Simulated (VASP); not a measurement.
**MnAu2: accuracy against cost in the precision settings and SCF solver**

Aim: find what the precision settings and SCF solver change for MnAu2, and what they cost. The atoms are off their equilibrium sites, so that forces can be compared too. The series runs use PBEsol. The precision settings tried: PREC = Low; PREC = Medium; PREC = Normal; PREC = Single; PREC = Accurate; LREAL = Auto; ADDGRID = .TRUE.; LASPH = .FALSE.. The SCF solver tried: ALGO = Normal; ALGO = Fast; ALGO = VeryFast; ALGO = All; ALGO = Damped; AMIX = 0.1, BMIX = 0.01; AMIX = 0.8; IMIX = 1, AMIX = 0.2. The atoms of the start are displaced at random from the sites of a I4/mmm cell.

Method: PBEsol, spin-polarised from a ferromagnetic start (one magnetic atom a cell); plane waves and PAW (Mn_pv, Au), in VASP 6.6.1.

**1. Set-up**

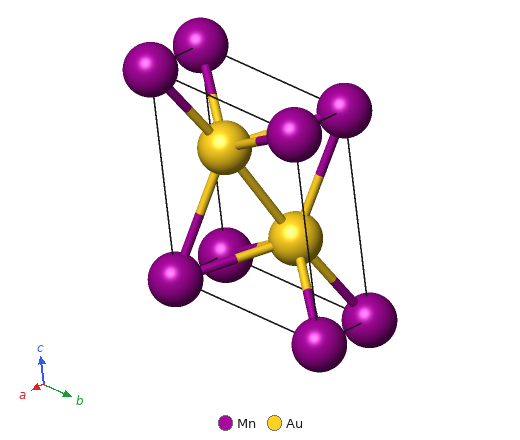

The starting structure, seen slightly off an axis (manganese purple, gold yellow). Some periodic images of atoms are drawn too.

Structure file:

```cif
data_structure
_symmetry_space_group_name_H-M 'P 1'
_symmetry_Int_Tables_number 1
_cell_length_a 3.3882
_cell_length_b 3.3882
_cell_length_c 4.9904
_cell_angle_alpha 109.845
_cell_angle_beta 70.155
_cell_angle_gamma 90.000
_cell_volume 50.26
loop_
_atom_site_label
_atom_site_type_symbol
_atom_site_fract_x
_atom_site_fract_y
_atom_site_fract_z
_atom_site_occupancy
Mn1 Mn 0.99967 0.99957 0.99527 1
Au2 Au 0.64006 0.33571 0.68600 1
Au3 Au 0.33657 0.66002 0.31852 1
```

**2. Precision settings: PREC = Low**

PREC sets the FFT grids, and LREAL, ADDGRID and LASPH trade speed for accuracy. PBEsol restores the gradient expansion of exchange and is tuned for the cells of solids.

Input file INCAR:

```
SYSTEM = MnAu2
PREC = Low
ENCUT = 400
EDIFF = 1E-06
NELM = 100
ISMEAR = -1
SIGMA = 0.05
LREAL = .FALSE.
ALGO = Normal
GGA = PS
NBANDS = 28
ISPIN = 2
MAGMOM = 4 0 0
LASPH = .TRUE.
LMAXMIX = 4
LORBIT = 11
LWAVE = .FALSE.
LCHARG = .FALSE.
KPAR = 4
ISIF = 2
```

Input file POSCAR:

```
MnAu2
1.0
    0.0000000000     -3.3882358368      0.0000000000
   -3.3882358368      0.0000000000      0.0000000000
    1.6941179184     -1.6941179184     -4.3776572986
Mn Au
1 2
Direct
   -0.0003320000     -0.0004270000     -0.0047280000
    0.6400600000      0.3357150000      0.6859990000
    0.3365730000      0.6600160000      0.3185210000
```

Input file KPOINTS:

```
Automatic mesh
0
Gamma
6 6 5
0 0 0
```

The projector-augmented-wave data sets are Mn_pv and Au (PBE family, release 64).

Launch:

```sh
$ mpirun -np 4 vasp_std
```

Log:

```text
[banner, memory and clock lines left out]
running    4 mpi-ranks, on    1 nodes
 distrk:  each k-point on    1 cores,    4 groups
 distr:  one band on    1 cores,    1 groups

 POSCAR found type information on POSCAR MnAu
 POSCAR found :  2 types and       3 ions
|                                                                             |
|               ----> ADVICE to this user running VASP <----                  |
|                                                                             |
|     You enforced a specific xc type in the INCAR file but a different       |
|     [... a line on the potential file left out ...]
|     I HOPE YOU KNOW WHAT YOU ARE DOING!                                     |
|                                                                             |

 LDA part: xc-table for (Slater+PW92), standard interpolation
|                                                                             |
|           W    W    AA    RRRRR   N    N  II  N    N   GGGG   !!!           |
|           W    W   A  A   R    R  NN   N  II  NN   N  G    G  !!!           |
|           W    W  A    A  R    R  N N  N  II  N N  N  G       !!!           |
|           W WW W  AAAAAA  RRRRR   N  N N  II  N  N N  G  GGG   !            |
|           WW  WW  A    A  R   R   N   NN  II  N   NN  G    G                |
|           W    W  A    A  R    R  N    N  II  N    N   GGGG   !!!           |
|                                                                             |
|     Your reciprocal lattice and k-lattice belong to different lattice       |
|     classes:                                                                |
|                                                                             |
|        The reciprocal lattice is body-centered tetragonal,                  |
|        whereas your k-lattice is base-centered monoclinic.                  |
|                                                                             |
|     Results are often still useful ...                                      |
|                                                                             |

 POSCAR, INCAR and KPOINTS ok, starting setup
 FFT: planning ... GRIDC
 FFT: planning ... GRID_SOFT
 FFT: planning ... GRID
 WAVECAR not read
 entering main loop
       N       E                     dE             d eps       ncg     rms          rms(c)
DAV:   1     0.257648164918E+03    0.25765E+03   -0.15641E+04 10400   0.111E+03
DAV:   2    -0.943352650263E+01   -0.26708E+03   -0.25120E+03 10528   0.317E+02
DAV:   3    -0.192029903471E+02   -0.97695E+01   -0.96394E+01 11400   0.686E+01
DAV:   4    -0.193013315855E+02   -0.98341E-01   -0.98302E-01 11536   0.680E+00
DAV:   5    -0.193031515265E+02   -0.18199E-02   -0.18199E-02 11120   0.926E-01    0.150E+01
DAV:   6    -0.180931459826E+02    0.12100E+01   -0.63592E+00 11004   0.284E+01    0.113E+01
DAV:   7    -0.178120095533E+02    0.28114E+00   -0.19052E+00 11064   0.282E+01    0.820E+00
DAV:   8    -0.176801609892E+02    0.13185E+00   -0.30154E-01 11116   0.604E+00    0.392E+00
DAV:   9    -0.176698879261E+02    0.10273E-01   -0.42360E-02 11936   0.260E+00    0.175E+00
DAV:  10    -0.176703616403E+02   -0.47371E-03   -0.12965E-02 11144   0.106E+00    0.228E-01
DAV:  11    -0.176705735828E+02   -0.21194E-03   -0.12916E-03 11160   0.420E-01    0.760E-02
DAV:  12    -0.176705989484E+02   -0.25366E-04   -0.15635E-04 11200   0.838E-02    0.401E-02
DAV:  13    -0.176705990889E+02   -0.14055E-06   -0.96651E-06 11344   0.211E-02
   1 F= -.17670599E+02 E0= -.17666206E+02  d E =-.878704E-02  mag=     4.0900
```

Wall time 14 s (4 MPI ranks of Intel Xeon 6975P-C (Granite Rapids), shared host); peak memory 0.78 GiB.

The logs omit lines about the potential files and the build; timing stands in the text.

OUTCAR, selected parts (step 2):

```text
ion  position               nearest neighbor table
   1  1.000  1.000  0.995-   2 2.70   2 2.74   2 2.76   3 2.78   3 2.78   3 2.78   3 2.79   2 2.80
                             3 2.96   2 3.02
   2  0.640  0.336  0.686-   1 2.70   1 2.74   1 2.76   3 2.77   1 2.80   3 2.84   3 2.88   3 2.90
                             3 2.93   1 3.02
   3  0.337  0.660  0.319-   2 2.77   1 2.78   1 2.78   1 2.78   1 2.79   2 2.84   2 2.88   2 2.90
                             2 2.93   1 2.96

  LATTYP: Found a body centered tetragonal cell.
 ALAT       =     3.3882358368
 C/A-ratio  =     2.5840334082

 Subroutine GETGRP returns: Found  1 space group operations
 (whereof  1 operations were pure point group operations)

The static configuration has the point symmetry C_1 .

 Found     92 irreducible k-points:

   k-points           NKPTS =     92   k-points in BZ     NKDIM =     92   number of bands    NBANDS=     28

   dimension x,y,z NGX =    18 NGY =   18 NGZ =   24
   dimension x,y,z NGXF=    20 NGYF=   20 NGZF=   30

   ENCUT  =  400.0 eV  29.40 Ry    5.42 a.u.   5.53  5.53  8.14*2*pi/ulx,y,z

   NELECT =      35.0000    total number of electrons

 k-points in reciprocal lattice and weights: Automatic mesh
   0.00000000  0.00000000  0.00000000       0.006
   0.16666667  0.00000000 -0.00000000       0.011
   0.33333333  0.00000000 -0.00000000       0.011
   0.50000000  0.00000000 -0.00000000       0.006
   0.00000000  0.16666667  0.00000000       0.011
   0.16666667  0.16666667  0.00000000       0.011
   0.33333333  0.16666667 -0.00000000       0.011
   0.50000000  0.16666667 -0.00000000       0.011
  -0.33333333  0.16666667  0.00000000       0.011
[...]
-0.33333333 -0.16666667  0.40000000       0.011
  -0.16666667 -0.16666667  0.40000000       0.011

 average (electrostatic) potential at core
       1 -66.0413       2 -65.1276       3 -65.0916

 E-fermi :   8.5636

 spin component 1
 k-point     1 :       0.0000    0.0000    0.0000
  band No.  band energies     occupation
    ...
     15       5.5525      1.00000
     16       6.0150      1.00000
     17       6.0313      1.00000
     18       6.4752      1.00000
     19       6.8542      1.00000
     20      10.5776      0.00000
     21      11.0205      0.00000
     22      17.5980      0.00000
     23      17.6043      0.00000
     24      17.7007      0.00000
    ...

 k-point     2 :       0.1667    0.0000   -0.0000
  band No.  band energies     occupation
    ...
     15       5.6947      1.00000
     16       6.0171      1.00000
     17       6.4181      1.00000
     18       6.6282      1.00000
     19       7.1081      1.00000
     20       9.9780      0.00000
     21      12.5660      0.00000
     22      13.6731      0.00000
     23      15.4344      0.00000
     24      17.0451      0.00000
    ...

 k-point     3 :       0.3333    0.0000   -0.0000
  band No.  band energies     occupation
    ...
     15       5.8735      1.00000
     16       6.2828      1.00000
     17       6.3515      1.00000
     18       7.0607      1.00000
     19       7.1577      1.00000
     20       8.9751      0.00027
     21       9.7381      0.00000
     22      13.1976      0.00000
     23      15.7569      0.00000
     24      17.8850      0.00000
    ...

 k-point     4 :       0.5000    0.0000   -0.0000
  band No.  band energies     occupation
    ...
     17       6.8268      1.00000
     18       6.8615      1.00000
     19       7.1222      1.00000
     20       7.2325      1.00000
     21       8.1640      0.99966
     22      12.6928      0.00000
     23      18.6615      0.00000
     24      19.7897      0.00000
     25      19.8836      0.00000
     26      20.4157      0.00000
    ...

 k-point     5 :       0.0000    0.1667    0.0000
  band No.  band energies     occupation
    ...
     15       5.6876      1.00000
     16       6.0068      1.00000
     17       6.4194      1.00000
     18       6.6461      1.00000
     19       7.0891      1.00000
     20       9.9593      0.00000
     21      12.5829      0.00000
     22      13.6891      0.00000
     23      15.4216      0.00000
     24      17.0435      0.00000
    ...

 k-point     6 :       0.1667    0.1667    0.0000
  band No.  band energies     occupation
    ...
     15       5.6449      1.00000
     16       6.0668      1.00000
     17       6.4069      1.00000
     18       6.7686      1.00000
     19       7.0456      1.00000
     20      11.5520      0.00000
     21      11.8802      0.00000
     22      13.9114      0.00000
     23      14.6408      0.00000
     24      15.5159      0.00000
    ...

  Total       -2.0739045     -2.0787495     -1.7518489     -0.0579713      0.0209697      0.0230275
  in kB      -66.1165704    -66.2710290    -55.8493604     -1.8481402      0.6685178      0.7341228
  external PRESSURE =     -62.7456533 kB  Pullay stress =       0.0000000 kB

  energy-cutoff  :      400.00
  volume of cell :       50.26
      direct lattice vectors                 reciprocal lattice vectors
     0.000000000 -3.388235837  0.000000000     0.000000000 -0.295138842  0.114216341
    -3.388235837  0.000000000  0.000000000    -0.295138842  0.000000000 -0.114216341
     1.694117918 -1.694117918 -4.377657299     0.000000000  0.000000000 -0.228432683

 POSITION                                       TOTAL-FORCE (eV/Angst)
 -----------------------------------------------------------------------------------
     -1.70068     -5.07322     -4.35696         0.108771      0.145288     -0.167722
      0.02468     -3.33084     -3.00307        -0.164232     -0.207234      0.377705
     -1.69668     -1.68000     -1.39438         0.055461      0.061946     -0.209983
 -----------------------------------------------------------------------------------
    total drift:                                0.011842     -0.012048     -0.036247

  FREE ENERGIE OF THE ION-ELECTRON SYSTEM (eV)
  ---------------------------------------------------
  free  energy   TOTEN  =       -17.6705990889 eV

  energy  without entropy=      -17.6618120476  energy(sigma->0) =      -17.66620557

 total charge
# of ion       s       p       d       tot
------------------------------------------
    1        0.265   6.208   4.936  11.409
    2        0.624   0.390   8.677   9.691
    3        0.617   0.384   8.679   9.679
--------------------------------------------------
tot          1.506   6.982  22.291  30.779

 magnetization (x)
# of ion       s       p       d       tot
------------------------------------------
    1        0.026   0.019   3.826   3.871
    2       -0.035  -0.019   0.100   0.047
    3       -0.034  -0.019   0.094   0.041
--------------------------------------------------
tot         -0.043  -0.018   4.020   3.958

[... 6 further parts left out ...]
```

The cell holds one magnetic atom, so no antiferromagnetic order fits into it. The k-mesh is coarse for a metal. The PAW data sets were made with PBE, which is usual practice but a small mismatch for other functionals.

Numbers from this step:

* electronic steps: 13
* electrons: 35
* bands: 28
* irreducible k points: 92
* symmetry operations: 1
* free energy (TOTEN): -17.67 eV
* energy at zero smearing: -17.67 eV
* Fermi energy: 8.564 eV
* pressure: -6.275 GPa
* moment of the cell, from the last line of the log: 4.09 μB
* metallic: yes

Spin moment in the PAW sphere by atom:

| atom | spin moment in the PAW sphere (μB) |
| --- | --- |
| Mn1 | 3.87 |
| Au2 | 0.05 |
| Au3 | 0.04 |

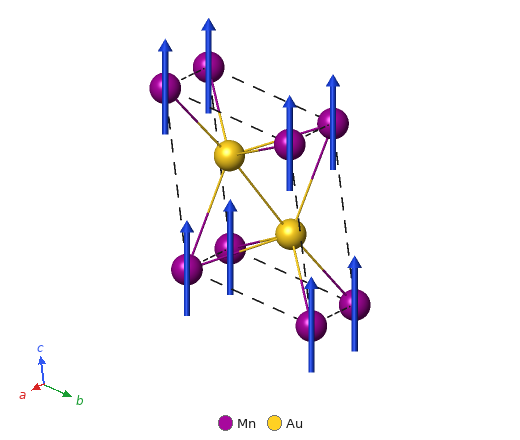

Spin moment in the PAW sphere as arrows, the longest 3.87 μB. Up and down stand for the sign. Arrows give size and sign along the axis of quantisation, drawn up and down the page. Some periodic images of atoms are drawn too.

The series starts at -5.8887 eV an atom and -6.27 GPa, after 13 cycles in 14 s.

**3. Precision settings: PREC = Medium**

INCAR: that of step 2 with these lines changed.

```diff
@@ -1,3 +1,3 @@
 SYSTEM = MnAu2
-PREC = Low
+PREC = Medium
 ENCUT = 400
```

POSCAR is that of step 2.

KPOINTS is that of step 2.

Launch:

```sh
$ mpirun -np 4 vasp_std
```

Log:

```text
[banner, memory and clock lines left out]
running    4 mpi-ranks, on    1 nodes
[...]
[... a notice as in an earlier step ...]

 LDA part: xc-table for (Slater+PW92), standard interpolation
 [... a notice as in an earlier step ...]

 POSCAR, INCAR and KPOINTS ok, starting setup
[...]
entering main loop
       N       E                     dE             d eps       ncg     rms          rms(c)
DAV:   1     0.257647358948E+03    0.25765E+03   -0.15641E+04 10400   0.111E+03
DAV:   2    -0.943344083923E+01   -0.26708E+03   -0.25120E+03 10528   0.317E+02
DAV:   3    -0.192030549753E+02   -0.97696E+01   -0.96396E+01 11400   0.686E+01
DAV:   4    -0.193013879736E+02   -0.98333E-01   -0.98293E-01 11536   0.680E+00
[...]
DAV:  11    -0.176703911897E+02   -0.21361E-03   -0.12900E-03 11160   0.419E-01    0.759E-02
DAV:  12    -0.176704167046E+02   -0.25515E-04   -0.15605E-04 11212   0.837E-02    0.401E-02
DAV:  13    -0.176704168841E+02   -0.17948E-06   -0.96423E-06 11344   0.211E-02
   1 F= -.17670417E+02 E0= -.17666026E+02  d E =-.878096E-02  mag=     4.0902
```

Run time: 14 s. Hardware: 4 MPI ranks; peak memory 0.83 GiB.

From OUTCAR (step 3):

```text
  Total       -2.0205101     -2.0261019     -1.7537850     -0.0573420      0.0074337      0.0354327
  in kB      -64.4143429    -64.5926120    -55.9110832     -1.8280762      0.2369885      1.1296021
  external PRESSURE =     -61.6393460 kB  Pullay stress =       0.0000000 kB

 POSITION                                       TOTAL-FORCE (eV/Angst)
 -----------------------------------------------------------------------------------
     -1.70068     -5.07322     -4.35696         0.098056      0.154221     -0.137749
      0.02468     -3.33084     -3.00307        -0.158111     -0.211644      0.362515
     -1.69668     -1.68000     -1.39438         0.060055      0.057423     -0.224766
 -----------------------------------------------------------------------------------
    total drift:                               -0.005208      0.004416      0.011208

  FREE ENERGIE OF THE ION-ELECTRON SYSTEM (eV)
  ---------------------------------------------------
  free  energy   TOTEN  =       -17.6704168841 eV

  energy  without entropy=      -17.6616359195  energy(sigma->0) =      -17.66602640

 magnetization (x)
# of ion       s       p       d       tot
------------------------------------------
    1        0.026   0.019   3.826   3.871
    2       -0.035  -0.019   0.100   0.047
    3       -0.034  -0.019   0.094   0.041
--------------------------------------------------
tot         -0.043  -0.018   4.020   3.959

[... 2 parts as in an earlier step ...]

[... 1 further part left out ...]
[key lines of the parts left out:]
E-fermi :   8.5636
```

Against the first of the series the energy moves by +0.06 meV an atom and the pressure by +0.11 GPa, after 13 cycles in 14 s.

**4. Precision settings: PREC = Normal**

INCAR: that of step 3 with these lines changed.

```diff
@@ -1,3 +1,3 @@
 SYSTEM = MnAu2
-PREC = Medium
+PREC = Normal
 ENCUT = 400
```

POSCAR is that of step 3.

KPOINTS is that of step 3.

Launch:

```sh
$ mpirun -np 4 vasp_std
```

Log:

```text
[... set-up lines as in an earlier step ...]
 entering main loop
       N       E                     dE             d eps       ncg     rms          rms(c)
DAV:   1     0.257647638168E+03    0.25765E+03   -0.15641E+04 10400   0.111E+03
DAV:   2    -0.943311690485E+01   -0.26708E+03   -0.25120E+03 10528   0.317E+02
DAV:   3    -0.192027281200E+02   -0.97696E+01   -0.96396E+01 11400   0.686E+01
DAV:   4    -0.193010611739E+02   -0.98333E-01   -0.98293E-01 11536   0.680E+00
[...]
DAV:  11    -0.176699838639E+02   -0.21362E-03   -0.12903E-03 11160   0.419E-01    0.759E-02
DAV:  12    -0.176700093816E+02   -0.25518E-04   -0.15605E-04 11212   0.837E-02    0.401E-02
DAV:  13    -0.176700095572E+02   -0.17567E-06   -0.96442E-06 11336   0.211E-02
   1 F= -.17670010E+02 E0= -.17665619E+02  d E =-.878085E-02  mag=     4.0902
```

Wall time 15 s (4 MPI ranks); peak memory 0.83 GiB; 54 s of CPU time.

OUTCAR, selected parts (step 4):

```text
  Total       -2.0294480     -2.0353804     -1.7575780     -0.0555001      0.0105879      0.0326515
  in kB      -64.6992870    -64.8884116    -56.0320061     -1.7693556      0.3375459      1.0409365
  external PRESSURE =     -61.8732349 kB  Pullay stress =       0.0000000 kB

 POSITION                                       TOTAL-FORCE (eV/Angst)
 -----------------------------------------------------------------------------------
     -1.70068     -5.07322     -4.35696         0.101520      0.151616     -0.145636
      0.02468     -3.33084     -3.00307        -0.159985     -0.210423      0.366279
     -1.69668     -1.68000     -1.39438         0.058465      0.058807     -0.220643
 -----------------------------------------------------------------------------------
    total drift:                                0.000470     -0.000110     -0.001058

  FREE ENERGIE OF THE ION-ELECTRON SYSTEM (eV)
  ---------------------------------------------------
  free  energy   TOTEN  =       -17.6700095572 eV

  energy  without entropy=      -17.6612287072  energy(sigma->0) =      -17.66561913

[... 3 parts as in an earlier step ...]

[... 1 further part left out ...]
[key lines of the parts left out:]
E-fermi :   8.5635
```

Against the first of the series the energy moves by +0.20 meV an atom and the pressure by +0.09 GPa, after 13 cycles in 15 s.

(Part 1 of 3 ends here.)

[Lines on the potential files, build, host, timing and source positions are cut from VASP's logs without a mark.]

[Logs are printed without paths, hosts, clocks, repeated set-up lines and the standing remarks that a program may print on its own settings, such as how far it seeks lower states.]

[Hosts, paths, dates, database ids (printed as entryN), source tags and the programs' standing remarks are cut or masked in the printed files.]

[A measured line is paired with the nearest computed mode of its activity, which favours agreement.]

[In band tables of VASP the shares of atoms and orbitals are scaled to a sum of 1 inside the atoms' spheres.]
